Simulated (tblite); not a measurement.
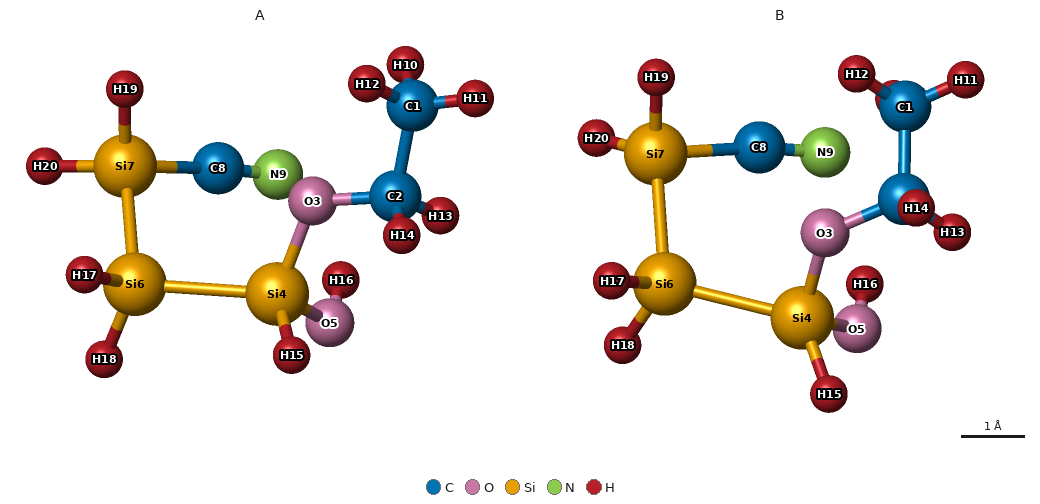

Two geometries of C₃H₁₁NO₂Si₃, drawn at one scale. One is the start of a relaxation, the other its converged end. The picture is a ball-and-stick view, seen at a tilt.

Level of theory: tblite 0.8.0, GFN2-xTB geometry optimisation, gas phase. 

**Which geometry has the lower energy?**

Structure B is the relaxed one. The energy falls by 47.8 kJ/mol in 223 geometry steps. H10 moves most after the best rigid fit: 1.09 Å. Largest moves by element: H 1.09 Å, N 0.98 Å, C 0.78 Å, O 0.62 Å, Si 0.44 Å. Among the contacts that change: O3–Si4 1.674 → 1.629 Å, Si6–Si7 2.302 → 2.338 Å, Si7–H19 1.499 → 1.470 Å, Si4–Si6 2.327 → 2.298 Å. Bond angles that change, for instance: Si6–Si4–H15 109.7° → 123.5°, O3–Si4–Si6 109.3° → 95.6°, Si6–Si7–H20 110.0° → 121.7°. Among other motions, groups turn about C2–O3 by about 50°, O3–Si4 by about 20°.

Cost: the GFN2-xTB geometry optimisation behind this (20 atoms in its input) needed 4 s on one thread of Arm Neoverse N1, with a peak memory of 0.18 GiB. The host was shared, so the time is rough.
